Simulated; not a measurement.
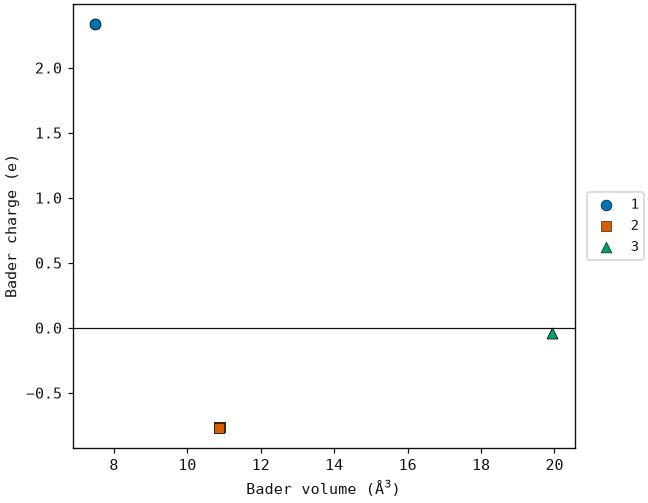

Bader charges of the atoms (positive: electrons lost), against the volumes of their basins.

Calculation on VClF$_{3}$, space group Pm-3m (No. 221), 10 atoms in the cell, a structure borrowed from another compound.

Computed with an electronic-structure code: DFT with r2SCAN, PAW plane waves, Ueff = 6.83 eV on V d, spin-polarised, 4×6×4 k mesh, Fermi-Dirac smearing of 0.014 eV.

> Which number is which element?

1 is V; 2 is F; 3 is Cl. The Bader charges are V +2.33 e, Cl −0.04 e and F −0.76 e.

The structure was built from a prototype or by substitution, so it need not be a known phase. The atoms aren't at rest in this cell (largest force 0.6 eV/Å), so the relaxed material can differ. The cell is at 13 GPa in this functional.

Time and hardware: the run behind this (10 atoms in its input) took 5.6 min on 2 threads (processor not recorded). The program was a development build.
